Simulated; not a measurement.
## TeWO (2H monolayer (Janus)): G0W0 under other settings

Aim: change settings of a G0W0 run on TeWO (2H monolayer (Janus)) and see what moves.

Program: an electronic-structure code. Level of theory: G0W0 on PBE, plane waves, PAW; PAW set soft_1. Results are calculated unless marked as measured.

### 1. The starting structure

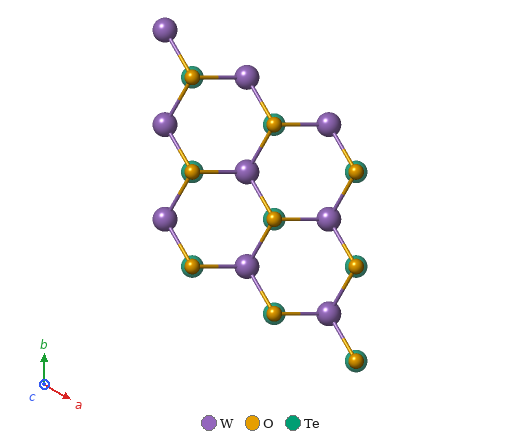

Start, viewed from above; tungsten purple, oxygen orange, tellurium teal. 3×3×1 cells are drawn.

The cell holds 3 atoms: 1 W, 1 O and 1 Te. Cell: a = 3.187 Å, b = 3.187 Å, c = 29.300 Å, α = 90.0°, β = 90.0°, γ = 120.0°. Vacuum lies along c.

The structure was relaxed with PBE. The runs that relaxed it are not among those shown. Spin-orbit coupling is left out unless a step names it. The Coulomb interaction is cut off across the vacuum.

### 2. The base run: 6×6×1 mesh, 232 empty bands, screening to 54 eV, PAW set soft_1 files

G0W0 replaces the xc potential by the self-energy, built once from these orbitals. Only a window of levels is corrected, while the sums run over the empty bands that the input names. This step takes PAW set soft_1 files.

Contents of input.yaml:

```yaml
crystal:
  lattice:
    - [3.1874273731, 0.0, 0.0]
    - [-1.5937136866, 2.7603930778, 0.0]
    - [0.0, 0.0, 29.3]
  atoms:
    - { symbol: W, position: [0.3333333333, 0.6666666667, 0.5153992336] }
    - { symbol: O, position: [0.6666666667, 0.3333333333, 0.5520064464] }
    - { symbol: Te, position: [0.6666666667, 0.3333333333, 0.4479935536] }
  periodic: [true, true, false]
kpoints:
  mp_grid: { grid: [6, 6, 1] }
hamiltonian:
  xc: pbe
  pseudopotentials: { kind: paw, paw: { folder: soft_1 } }
scf:
  occupations: { method: fixed }
gw:
  n_empty_bands: 232
  ecut_chi: 54.0
  qp_bands: [v2, c2]
  qp_kpoints: band_edges
  screening: { model: contour_deformation }
```

Command:

```sh
dft run input.yaml --threads 8 --pin off --max-ram 17510MiB --backend cpu --events-out ev --progress --plain --runs-dir out
```

Numbers of over 12 decimals in the logs are rounded to 6 here.

Log:

```text
Engine: dft, aarch64-unknown-linux-gnu
Pseudopotentials: kind: paw
Pseudopotential: W, paw, valence charge 14, recommended cutoff 420 eV (normal), soft_1/W.paw
Pseudopotential: O, paw, valence charge 6, recommended cutoff 420 eV (normal), soft_1/O.paw
Pseudopotential: Te, paw, valence charge 16, recommended cutoff 420 eV (normal), soft_1/Te.paw
Functional definition: PBE
  parameter kappa = 0.804
  parameter beta = 0.066725
  exchange = pbe_x(kappa = kappa, mu = beta*pi^2/3)
  correlation = pbe_c(beta = beta)
Crystal: 3 atoms, lattice volume = 257.798 Å³
Basis set: ecut = 420 eV, 5113 PW (Γ)
Bands: 22, of which v1, the nominal top of the filled ones, is band 18 counted from 1 (17 counted from 0)
Symmetry: 6 space group operations
Space group: P3m1 (ITA 156), of the structure as read, at distance tolerance 6.4e-5 Å
k-points: 7 of 36 (time reversal used)
Non-local potential: W, projectors of the file, l = 0: 3, l = 1: 2, l = 2: 2, l = 3: 1
Non-local potential: O, projectors of the file, l = 0: 2, l = 1: 2, l = 2: 1
Non-local potential: Te, projectors of the file, l = 0: 2, l = 1: 2, l = 2: 2, l = 3: 1
PAW form: soft (Blöchl's): semilocal exchange-correlation on the pseudo side does not see the compensation charge
PAW one-centre angular grid: W, 590 points (default); XC on 64 Gauss nodes
PAW one-centre angular grid: O, 110 points (default); XC on 64 Gauss nodes
PAW one-centre angular grid: Te, 590 points (default); XC on 64 Gauss nodes
Initial density: superposition of atomic densities (neutral atoms: chi_scale 0, normalization atom)
Initial wavefunctions: pseudopotential atomic-orbital guess
Functional: x = pbe(κ = 0.804, μ = 0.219515), c = pbe(β = 0.066725)
SCF iter   1: F=—  HF=-17934.594840 eV  |F-HF|=—  |Δ(HF+E_count)|=         —  Δρ=4.80e-2  dr2=1.10e1  ethr=3.10e-3  ⟨swp⟩=7.9  Hψ=912  notcnv=0  defer=14
preconditioner: auto → Resta (q_TF=auto, 1.965 Å⁻¹)  ε∞=2.3  [insulator: Δε(μ)=1.801 eV  Ē_g=8.181 eV  n_scr=18 (ndim 8)  ℏωp=9.3 eV  f_vac=0.764  ε∞_Penn≈2.3  vacuum switching on, ρ_ref=4.9e-3 e/Å³]
SCF iter   2: F=—  HF=-17935.360696 eV  |F-HF|=—  |Δ(HF+E_count)|=   7.66e-1  Δρ=6.85e-2  dr2=5.04e1  ethr=3.10e-3  ⟨swp⟩=6.4  Hψ=558  notcnv=0  defer=12  recentre
SCF iter   3: F=—  HF=-17933.265162 eV  |F-HF|=—  |Δ(HF+E_count)|=    2.10e0  Δρ=2.22e-2  dr2=4.15e0  ethr=3.10e-3  ⟨swp⟩=6.1  Hψ=523  notcnv=0  defer=13
SCF iter   4: F=—  HF=-17932.778115 eV  |F-HF|=—  |Δ(HF+E_count)|=   4.87e-1  Δρ=7.84e-3  dr2=2.15e-1  ethr=3.10e-3  ⟨swp⟩=3.4  Hψ=292  notcnv=0  defer=12
SCF iter   5: F=—  HF=-17932.774831 eV  |F-HF|=—  |Δ(HF+E_count)|=   3.28e-3  Δρ=7.22e-3  dr2=1.79e-1  ethr=5.96e-4  ⟨swp⟩=3.7  Hψ=384  notcnv=0  defer=13
[...]
NSCF: frozen V_eff on 7 k-points
G₀W₀ screening: q 1/7
[... further progress lines ...]
SCF converged after 12 iterations
Free energy (F): -17932.751478 eV
Harris-Foulkes:  -17932.751478 eV  (|F-HF|=1.44e-8)
Internal energy: -17932.751478 eV  (E = F + TS)
E sigma→0 (E₀):  -17932.751478 eV
Fermi energy:    -4.596465 eV
--- Per-component energies (eV) ---
  E_band       = -1048.836902
  E_kinetic    = 760.868183
  E_local      = -80082.742261  (includes V_loc(G=0)·N_el)
  E_nonlocal   = 93.847900
  E_hartree    = 39602.088411
  E_xc         = -460.875362
  E_vxc        = -423.579314  (∫ρ·V_xc dr)
  E_paw        = -13411.548821  (= ΣΔE_a)
  E_vpaw       = -601.405535  (= ΣTr[D̂ρ^β])
  E_aug_tail   = 0.000963  (compensation charges beyond the density's cutoff)
  E_ewald      = 35565.609510
  E_smearing   = -0.000000  (= −TS)
  E_closure    = 0.000000  (closes the sum)
  Σ components = -17932.751478   (vs F -17932.751478, Δ=0.00e0)
--- Band table (eV; the first three rows and the last of 7) ---
  k-point 0: bands = [... 14 lower, -8.9977, -5.7465, -5.7465, -4.5965, -2.4538 (-2.4537°), -2.4538 (-2.4537°), -2.2976, -1.2122]
  k-point 1: bands = [... 14 lower, -8.5805, -6.9283, -6.0002, -5.0143, -2.8996, -2.3194 (-2.3194°), -2.2937, -1.6157]
  k-point 2: bands = [... 14 lower, -9.4904, -7.9588, -6.1239, -5.8750, -3.8354, -2.5833, -1.8634, -0.8539]
  k-point 6: bands = [... 14 lower, -9.4809, -9.2675, -7.4666, -5.8638, -3.8339, -3.0141, -1.4254, -0.9860]
  ° read free of the cell's end (the report's vacuum.weakly_bound_levels)
--- G₀W₀: contour deformation, 7 samples at zero and on the imaginary axis and 2 off it, 36 q-points, 232 empty bands' worth ---
  eigenvalues of the whole cell's RPA ε∞ on this k-mesh (on a slab, of 1 + 4πα/V) = 1.1634, 4.3348, 4.3348; static W/v taken at q = 0 is 0.448073
  bands read: the sum over 250 bands ends inside a degenerate multiplet in 1 slot, whose members it reads at an even weight; the widest, k=0: bands 250 to 251 (counted from 1) at 1/2 each
  gw.qp_kpoints: band_edges: 7 of 7 stored k-points solved, in 1 pass; an edge of the gap read off the rows below is read off those points alone
    ik  band        ε_KS         Σx   Σc(E_QP)       V_xc       Z   E_QP_lin       E_QP  E_QP is
     0    17     -5.7465   -20.4328     1.1398   -19.3643  0.7175    -5.6753    -5.6752  root
     0    18     -4.5965   -19.9953     1.3700   -18.7028  0.7129    -4.5191    -4.5189  root
     0    19     -2.4538   -16.4564    -3.8148   -21.1030  0.7113    -1.5893    -1.6221  root
     0    20     -2.4538   -16.4564    -3.8148   -21.1030  0.7113    -1.5893    -1.6221  root
     1    17     -6.0002   -19.7871     1.1358   -18.6793  0.7199    -5.9722    -5.9721  root
     1    18     -5.0143   -21.0443     1.6451   -19.4941  0.7085    -4.9197    -4.9194  root
     1    19     -2.8996   -13.6608    -3.4907   -17.8361  0.7249    -2.2050    -2.2151  root
     1    20     -2.3194   -16.2613    -3.7043   -20.7611  0.7069    -1.4935    -1.5240  root
[...]
6    17     -7.4666   -20.9071     2.9905   -17.7933  0.7052    -7.5904    -7.5900  root
     6    18     -5.8638   -18.4172     1.0250   -17.3658  0.7167    -5.8902    -5.8902  root
     6    19     -3.8339   -15.1495    -3.7380   -19.5400  0.7079    -3.1578    -3.1814  root
     6    20     -3.0141   -14.7984    -3.5079   -19.0251  0.7136    -2.2806    -2.2952  root
```

Run time: 42 s. Hardware: 8 threads of Arm Neoverse V1, shared host; peak memory 2.8 GiB; 5.1 min of CPU time.

This step gave:

| Item | Value |
| --- | --- |
| bands summed | 250 |
| plane waves in the screening matrix | 197 |
| q-points in the mesh | 36 |
| G0W0 gap on the mesh | 1.243 eV |
| k of the valence top | 0, 0, 0 |
| k of the conduction bottom | 0, -0.5, 0 |
| starting gap on the mesh | 0.7164 eV |
| Z at the valence top | 0.7129 |
| Z at the conduction bottom | 0.7258 |
| least direct G0W0 gap on the computed points | 2.410 eV |

The gap on the mesh goes from 0.72 eV to 1.24 eV, a correction of +0.53 eV. Between the two edge states, bare exchange in place of the xc potential would open the gap by 5.55 eV, and correlation takes back 5.03 eV.

### 3. Variant: frequency model

input.yaml, as its differences from that of step 2:

```diff
@@ -22,2 +22,2 @@
   qp_kpoints: band_edges
-  screening: { model: contour_deformation }
+  screening: { model: godby_needs }
```

Log:

```text
[...]
Crystal: 3 atoms, lattice volume = 257.798 Å³
Basis set: ecut = 420 eV, 5113 PW (Γ)
Bands: 22, of which v1, the nominal top of the filled ones, is band 18 counted from 1 (17 counted from 0)
[... 1 set-up line as in the run before ...]
[...]
k-points: 7 of 36 (time reversal used)
[...]
SCF iter   1: F=—  HF=-17934.594840 eV  |F-HF|=—  |Δ(HF+E_count)|=         —  Δρ=4.80e-2  dr2=1.10e1  ethr=3.10e-3  ⟨swp⟩=7.9  Hψ=912  notcnv=0  defer=14
[...]
SCF iter  12: F=-17932.751478 eV  HF=-17932.751478 eV  |F-HF|=1.44e-8  |Δ(HF+E_count)|=   1.16e-8  Δρ=3.66e-6  dr2=2.18e-8  ethr=2.78e-10  ⟨swp⟩=3.3  Hψ=364  notcnv=0
SCF 1 converged in 12 iterations: F = -17932.751478 eV  dr2 = 2.18e-8
[...]
NSCF: frozen V_eff on 7 k-points
G₀W₀ screening: q 1/7
[... further progress lines ...]
SCF converged after 12 iterations
Free energy (F): -17932.751478 eV
[...]
Internal energy: -17932.751478 eV  (E = F + TS)
E sigma→0 (E₀):  -17932.751478 eV
Fermi energy:    -4.596465 eV
[...]
--- Band table (eV; the first three rows and the last of 7) ---
  k-point 0: bands = [... 14 lower, -8.9977, -5.7465, -5.7465, -4.5965, -2.4538 (-2.4537°), -2.4538 (-2.4537°), -2.2976, -1.2122]
  k-point 1: bands = [... 14 lower, -8.5805, -6.9283, -6.0002, -5.0143, -2.8996, -2.3194 (-2.3194°), -2.2937, -1.6157]
  k-point 2: bands = [... 14 lower, -9.4904, -7.9588, -6.1239, -5.8750, -3.8354, -2.5833, -1.8634, -0.8539]
  k-point 6: bands = [... 14 lower, -9.4809, -9.2675, -7.4666, -5.8638, -3.8339, -3.0141, -1.4254, -0.9860]
  ° read free of the cell's end (the report's vacuum.weakly_bound_levels)
--- G₀W₀: ω_p = 35.2612 eV, 36 q-points, 232 empty bands' worth ---
[...]
GN-PPA: 664458/1934605 pairs with Re ω̃² < 0 across q-mesh
[...]
0    17     -5.7465   -20.4328     1.0786   -19.3643  0.7882    -5.7365    -5.7365  root
     0    18     -4.5965   -19.9953     1.3519   -18.7028  0.7810    -4.5371    -4.5371  root
     0    19     -2.4538   -16.4564    -3.7065   -21.1030  0.7815    -1.5076    -1.5138  root
     0    20     -2.4538   -16.4564    -3.7065   -21.1030  0.7815    -1.5076    -1.5138  root
     1    17     -6.0002   -19.7871     1.0597   -18.6793  0.7905    -6.0483    -6.0483  root
     1    18     -5.0143   -21.0443     1.6208   -19.4941  0.7782    -4.9437    -4.9436  root
     1    19     -2.8996   -13.6608    -3.4225   -17.8361  0.7973    -2.1430    -2.1467  root
     1    20     -2.3194   -16.2613    -3.5724   -20.7611  0.7833    -1.3861    -1.3921  root
[...]
6    17     -7.4666   -20.9071     2.9269   -17.7933  0.7791    -7.6538    -7.6535  root
     6    18     -5.8638   -18.4172     0.9088   -17.3658  0.7879    -6.0065    -6.0064  root
     6    19     -3.8339   -15.1495    -3.6702   -19.5400  0.7874    -3.1101    -3.1136  root
     6    20     -3.0141   -14.7984    -3.4333   -19.0251  0.7888    -2.2163    -2.2206  root
```

Elapsed: 37 s, on 8 threads; peak memory 2.8 GiB.

The G0W0 gap on the mesh is 1.283 eV.

Against the base:

```
        setting                 base       variant
frequency model  contour deformation  plasmon pole
```

```
                                    quantity  variant   base
                    starting gap on the mesh    0.716  0.716
                        G0W0 gap on the mesh    1.283  1.243
least direct G0W0 gap on the computed points    2.534  2.410
                        Z at the valence top    0.781  0.713
                  Z at the conduction bottom    0.794  0.726
```

### 4. What came out

- base: 1.24 eV, 42 s
- frequency model: 1.28 eV, 37 s

In words: Frequency model: the gap moves by +0.04 eV. All runs here use a coarse mesh and modest cutoffs; they test settings and are not final values. The mesh in the plane is coarse for a sheet; gap and any exciton binding can still move on denser ones. The many-body steps are scalar-relativistic: spin-orbit coupling is not in them.

[Paths, hosts, dates, memory and timing lines, banners, echoed tables and standing remarks are left out of the program output.]

[Logs are printed without paths, hosts, clocks, repeated set-up lines and the standing remarks that a program may print on its own settings, such as how far it seeks lower states.]

[Runs of the session that timed out or met a known fault of the program may be left out.]

[Cells called generated may have been cut or substituted from an entry of the Crystallography Open Database or the Materials Project.]

[Hosts, paths, dates, database ids (printed as entryN), source tags and the programs' standing remarks are cut or masked in the printed files.]
